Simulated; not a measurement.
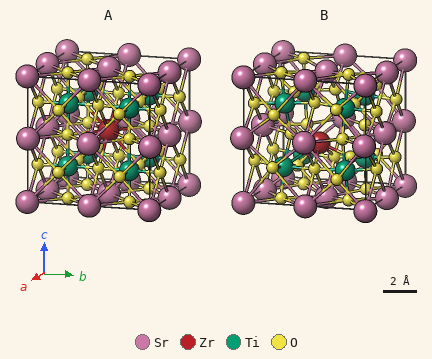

Two geometries of a defect cell of composition Sr₇ZrTi₈O₂₄ (cell charge −1), drawn at one scale. One is the start of a relaxation, the other its converged end. A ball-and-stick model of the cell of the calculation (origin shifted), seen slightly off an axis.

The calculation used DFT, PBEsol, PAW, plane waves. (plane-wave cutoff 420 eV; k-point mesh 1 × 1 × 1; mesh shifted by (0.25, 0.25, 0.25); collinear spin; atoms relaxed in a fixed cell; force threshold 0.03 eV/Å; at most 80 steps)

> Which one is relaxed?

Structure B is the relaxed one. The energy falls by 2.704 eV per cell of the calculation in 22 geometry steps. Largest force component: 0.96 eV/Å at the start, 0.014 eV/Å at the end. The largest move is that of the Zr atom, 0.83 Å along [0 −1 −2]. By element the largest moves are Zr 0.83 Å, O 0.58 Å, Sr 0.23 Å, Ti 0.10 Å. The cell stays as it was. Among the contacts that change: O–Zr 2.741 → 3.590 Å, O–Zr 2.769 → 3.561 Å, O–Zr 2.723 → 3.433 Å, O–Zr 2.764 → 2.061 Å. Bonds break, among them: O–Zr (2.74 → 3.59 Å). Bond angles that change, for instance: Zr–O–Ti 89.3° → 126.6°, Zr–O–Ti 88.3° → 125.1°, Ti–O–Ti 179.7° → 146.1°. The run took 31 s on 1 × NVIDIA GB200 with 8 threads of Arm Neoverse-V2, peak memory 1.9 GiB.

Limits of the set-up: the periodic images lie only 7.8 Å apart, so the values are limited by the cell's size; the cell is charged, on a uniform background, and energies carry no finite-size correction.
